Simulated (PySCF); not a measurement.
**C₃H₁₀BFOS: runs on many settings**

Aim: see how C₃H₁₀BFOS (`CS[BH2-][O+](C)CF`) answers to the choice of functional, basis, grid and SCF options.

The runs use PySCF 2.14.0, with density-fitted response routines of our own; the level of theory stands in each step. All values are computed, except where a source is named. Atoms count from 0, in the outputs and in this text.

### Step 1. The molecule as given

17 atoms, charge 0, multiplicity 1; geometry from: GFN2-xTB.

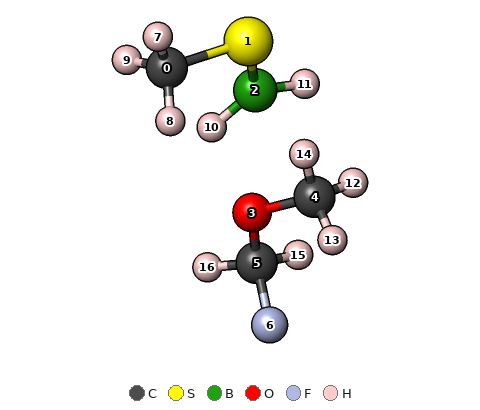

As it starts; carbon dark grey, sulfur yellow, boron green, oxygen red, fluorine light blue, hydrogen pink, atoms numbered; sticks join atoms by distance.

The optimised geometry no longer has the bonds of the starting formula, so what follows describes that rearranged structure.

### Step 2. Shielding tensors: PBE0/pcSseg-1

The job: settings as JSON, then the geometry in Å.

```
{"job": {"kind": "nmr", "xc": "PBE0", "basis": "pcSseg-1"}, "charge": 0, "multiplicity": 1}
C      2.404369    -0.077730     0.594175
S      1.879187    -1.173360    -0.773439
B      1.087906    -0.090536    -1.885542
O     -0.882343     0.260275     0.771755
C     -1.402494    -1.060786     0.807549
C     -1.689812     1.162451     0.145983
F     -2.838689     1.395631     0.871399
H      2.964464    -0.684130     1.297977
H      1.517238     0.330394     1.067650
H      3.032039     0.715118     0.201489
H      1.036887     1.054271    -1.660511
H      0.626548    -0.561111    -2.848932
H     -1.610214    -1.418901    -0.205948
H     -2.316960    -1.100913     1.404792
H     -0.634002    -1.679047     1.264368
H     -2.027127     0.824839    -0.849066
H     -1.153992     2.115565     0.085314
```

With the program's defaults for keys left out, this is: GIAO PBE0/pcSseg-1 NMR shielding, non-relativistic, gas phase.

Command:

```
$ OMP_NUM_THREADS=1 python probes_run.py task.json out
```

This one command runs all jobs of the session in turn.

What it wrote:

```text
coarse grid: 14344 points
cycle   1  E = -717.7465610776  dE =  4.831e-01  |g| = 6.607e-01  |ddm| = 3.344e+00
cycle   2  E = -717.6916539523  dE =  5.491e-02  |g| = 9.008e-01  |ddm| = 9.307e-01
cycle   3  E = -717.8229401652  dE = -1.313e-01  |g| = 6.183e-02  |ddm| = 5.367e-01
cycle   4  E = -717.8235521454  dE = -6.120e-04  |g| = 3.051e-02  |ddm| = 6.512e-02
cycle   5  E = -717.8237063697  dE = -1.542e-04  |g| = 9.888e-03  |ddm| = 2.247e-02
cycle   6  E = -717.8237214417  dE = -1.507e-05  |g| = 2.087e-03  |ddm| = 7.544e-03
cycle   7  E = -717.8237223517  dE = -9.101e-07  |g| = 4.049e-04  |ddm| = 1.940e-03
final grid: 133112 points
cycle   8  E = -717.8832767552  dE = -4.350e-05  |g| = 1.265e-02  |ddm| = 2.692e-02
cycle   9  E = -717.8832529465  dE =  2.381e-05  |g| = 1.694e-02  |ddm| = 1.794e-02
cycle  10  E = -717.8833093887  dE = -5.644e-05  |g| = 1.227e-03  |ddm| = 1.096e-02
cycle  11  E = -717.8833096969  dE = -3.083e-07  |g| = 2.879e-04  |ddm| = 1.118e-03
cycle  12  E = -717.8833097112  dE = -1.433e-08  |g| = 1.143e-04  |ddm| = 2.882e-04
cycle  13  E = -717.8833097134  dE = -2.207e-09  |g| = 2.586e-05  |ddm| = 9.460e-05
cycle  14  E = -717.8833097136  dE = -1.226e-10  |g| = 6.455e-06  |ddm| = 2.434e-05
converged SCF energy = -717.8833097136

GIAO shielding tensors (ppm)
atom      isotropic    diamagn.    paramagn.     s11        s22        s33       span
  0 C      163.561     253.134     -89.573    144.621    155.777    190.286     45.665
  1 S      375.964    1059.582    -683.618     44.662    480.418    602.811    558.148
  2 B       32.812     198.487    -165.675    -43.030     12.932    128.535    171.565
  3 O      267.132     399.374    -132.242    191.441    291.192    318.763    127.321
  4 C      127.120     246.014    -118.894     93.170    111.039    177.152     83.982
  5 C       78.225     243.554    -165.329     50.683     79.241    104.751     54.068
  6 F      351.314     470.321    -119.008    253.247    371.418    429.277    176.030
  7 H       29.632      30.192      -0.561     24.867     27.118     36.911     12.044
  8 H       28.470      33.437      -4.967     22.391     28.370     34.648     12.256
  9 H       29.208      30.413      -1.205     24.826     26.876     35.924     11.098
 10 H       24.796      33.052      -8.256     16.649     28.136     29.603     12.954
 11 H       24.739      30.957      -6.218     18.887     27.249     28.081      9.194
 12 H       28.844      31.179      -2.334     24.828     28.207     33.498      8.671
 13 H       27.731      28.523      -0.792     23.082     26.570     33.539     10.457
 14 H       28.009      30.948      -2.940     24.154     27.376     32.496      8.342
 15 H       26.656      30.267      -3.611     21.764     28.328     29.876      8.112
 16 H       26.043      29.979      -3.936     21.131     27.450     29.546      8.415
```

It took 49 s on 1 thread of Arm Neoverse N1, shared host; peak memory 0.8 GiB.

The references, computed at this level on geometries of the same kind, shield at (ppm): 1H TMS 31.72, 13C TMS 186.9, 19F CFCl3 170.9, 17O H2O 336.1, 11B BF3·OEt2 100.1, 33S CS2 504. Their shielding less the atom's gives the shift. The references are single molecules in the gas phase, so shifts against H2O, NH3, PH3, H3PO4 or CFCl3 are not on the usual liquid scales and can be off by tens of ppm. Each atom is listed at this fixed geometry, with no averaging over motion; a spectrum would average atoms that exchange fast.

```
atoms  σ (ppm)  δ (ppm)
   C5     78.2    108.7
   C4    127.1     59.8
   C0    163.6     23.4
  H11    24.74     6.98
  H10    24.80     6.92
  H16    26.04     5.67
  H15    26.66     5.06
  H13    27.73     3.99
  H14    28.01     3.71
   H8    28.47     3.25
  H12    28.84     2.87
   H9    29.21     2.51
   H7    29.63     2.09
   S1      376      128
   B2     32.8     67.3
   O3    267.1     68.9
   F6    351.3   -180.4
```

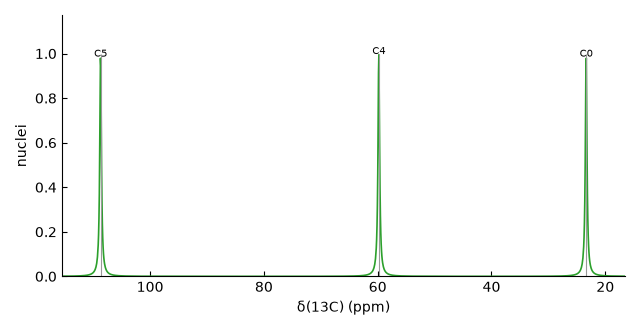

13C lines at the computed shifts, without couplings. Lines are broadened to a width of 0.34 ppm (Lorentzian).

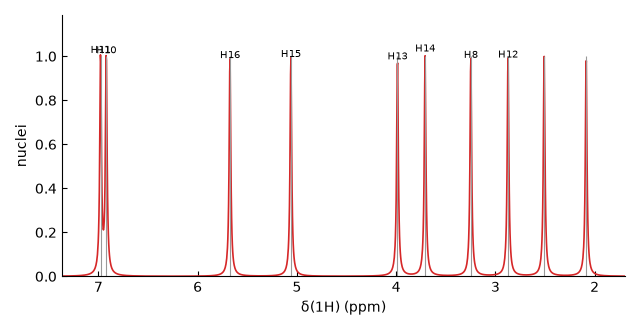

1H lines at the computed shifts, without couplings. Lines are broadened to a width of 0.02 ppm (Lorentzian).

Charges from the same density, by scheme (e):

```csv
atoms,Mulliken,IAO,Hirshfeld,ESP fit
C0,-0.40,-0.50,-0.11,-0.08
S1,-0.12,0.18,0.02,-0.21
B2,-0.03,-0.22,0.05,0.15
O3,-0.51,-0.37,-0.12,-0.10
C4,-0.04,-0.21,-0.04,-0.39
C5,0.37,0.22,0.09,0.08
F6,-0.35,-0.34,-0.14,-0.23
```

IAO charges:

C0 -0.50; S1 0.18; B2 -0.22; O3 -0.37; C4 -0.21; C5 0.22; F6 -0.34; H7 0.16; H8 0.17; H9 0.16; H10 0.01; H11 0.03; H12 0.13; H13 0.15; H14 0.16; H15 0.12; H16 0.15

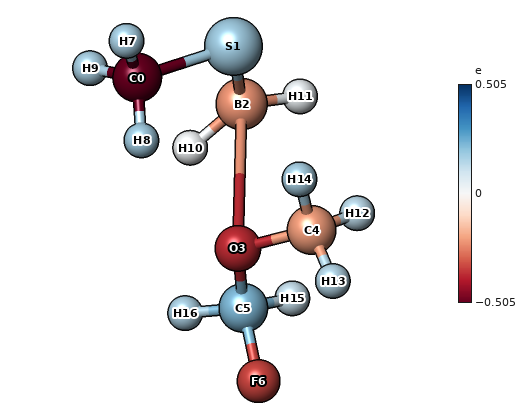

IAO charges, as colours on the atoms.

Mayer bond orders: C0–S1 0.99, S1–B2 1.38, B2–O3 0.01, O3–C4 0.89, O3–C5 1.03, C5–F6 0.90.

The fields below are evaluated on a grid from the run's orbitals.

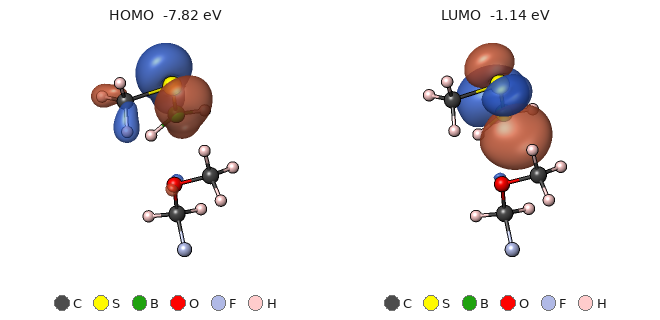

Frontier orbitals at PBE0/pcSseg-1; each surface holds 70 % of the orbital's density, blue and red mark the sign.

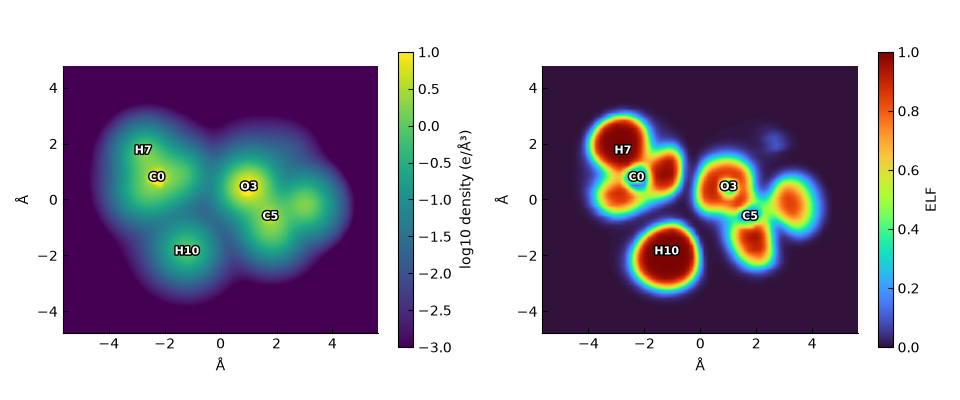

Density (left) and ELF (right) in a plane through or near 5 of the atoms.

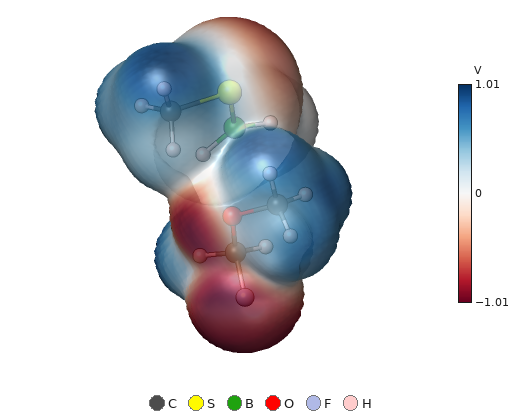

The potential that a unit positive charge feels on the 0.002 e/bohr³ surface, from -1.01 V near F6 to 0.94 V near H16.

### Step 3. Ultraviolet spectrum: PBE0/def2-SVPD

Settings changed since step 2:

```diff
@@ -1,2 +1,2 @@
-{"job": {"kind": "nmr", "xc": "PBE0", "basis": "pcSseg-1"}, "charge": 0, "multiplicity": 1}
+{"job": {"kind": "uv", "xc": "PBE0", "basis": "def2-SVPD", "nstates": 6, "ntriplets": 2}, "charge": 0, "multiplicity": 1}
 C      2.404369    -0.077730     0.594175
```

With the program's defaults for keys left out, this is: TDDFT PBE0/def2-SVPD, vertical, gas phase, core orbitals frozen in the response.

What it wrote:

```text
coarse grid: 14344 points
cycle   1  E = -717.4382993972  dE =  4.276e-01  |g| = 6.133e-01  |ddm| = 5.036e+00
cycle   2  E = -717.3803093065  dE =  5.799e-02  |g| = 8.579e-01  |ddm| = 1.441e+00
cycle   3  E = -717.5094207373  dE = -1.291e-01  |g| = 6.045e-02  |ddm| = 7.850e-01
cycle   4  E = -717.5100441556  dE = -6.234e-04  |g| = 2.764e-02  |ddm| = 9.922e-02
cycle   5  E = -717.5101881746  dE = -1.440e-04  |g| = 1.017e-02  |ddm| = 3.438e-02
cycle   6  E = -717.5102055716  dE = -1.740e-05  |g| = 2.187e-03  |ddm| = 1.078e-02
cycle   7  E = -717.5102066361  dE = -1.064e-06  |g| = 4.133e-04  |ddm| = 3.017e-03
final grid: 133112 points
cycle   8  E = -717.5964464898  dE = -5.094e-05  |g| = 1.188e-02  |ddm| = 1.317e-01
cycle   9  E = -717.5964237903  dE =  2.270e-05  |g| = 1.598e-02  |ddm| = 3.057e-02
cycle  10  E = -717.5964773158  dE = -5.353e-05  |g| = 1.147e-03  |ddm| = 1.671e-02
cycle  11  E = -717.5964776011  dE = -2.853e-07  |g| = 2.936e-04  |ddm| = 1.527e-03
cycle  12  E = -717.5964776175  dE = -1.641e-08  |g| = 1.170e-04  |ddm| = 4.727e-04
cycle  13  E = -717.5964776202  dE = -2.678e-09  |g| = 3.321e-05  |ddm| = 1.599e-04
cycle  14  E = -717.5964776204  dE = -2.099e-10  |g| = 7.601e-06  |ddm| = 4.678e-05
converged SCF energy = -717.5964776204

Static polarisability (au): isotropic 81.027, principal 74.814 79.212 89.056

Singlet excitations
state   eV       nm        f      main configurations
  1   5.8462    212.1   0.08946   H->L 0.74, H-2->L 0.23
  2   5.9022    210.1   0.03273   H-2->L 0.76, H->L 0.22
  3   6.3832    194.2   0.00312   H-1->L 0.96
  4   6.7032    185.0   0.00152   H-4->L 0.85
  5   6.9597    178.1   0.00014   H->L+1 0.55, H->L+2 0.30, H-4->L 0.10
  6   7.3109    169.6   0.03141   H->L+2 0.47, H->L+1 0.30, H-3->L 0.13

Triplet excitations (Tamm-Dancoff, eV): 4.2115 5.2917
```

Run time: 75 s. Hardware: 1 thread of Arm Neoverse N1, shared host; peak memory 0.88 GiB.

The orbitals next to the gap, with their largest atomic shares:

```
orbital     eV                      atoms
 HOMO−3  -9.49  O3 33 %, F6 22 %, C5 14 %
 HOMO−2  -8.68  S1 53 %, B2 19 %, C0 11 %
 HOMO−1  -8.63   O3 57 %, C4 13 %, C5 7 %
   HOMO  -7.83  S1 62 %, B2 16 %, C0 10 %
   LUMO  -1.19  B2 46 %, S1 25 %, H11 9 %
 LUMO+1   0.46  S1 27 %, B2 14 %, C0 13 %
 LUMO+2   0.67   S1 39 %, B2 19 %, C0 9 %
```

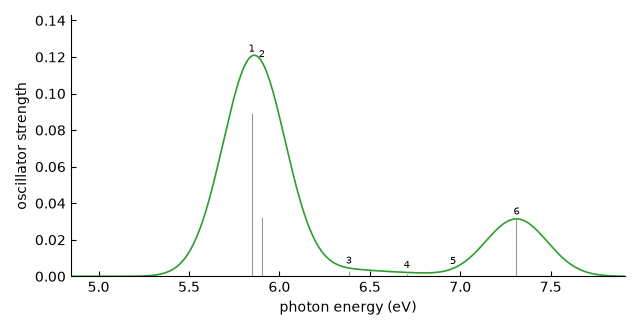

Absorption spectrum from the 6 singlet states computed; above the last one it falls off for lack of states. Lines are broadened to a width of 0.40 eV (Gaussian).

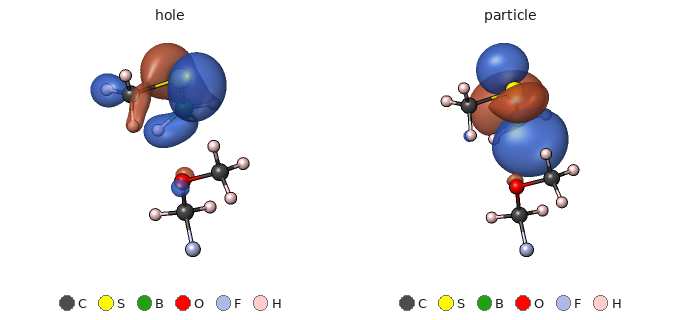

Leading natural transition orbitals of singlet state 1: the electron leaves the hole (left) for the particle orbital (right).

Ground-state properties from the same run:

```csv
property,computed
dipole moment (D),0.85
polarisability (Å³),12.01
HOMO–LUMO gap (eV),6.63
−ε(HOMO) (eV),7.83
```

(Continued in part 2 of 2.)
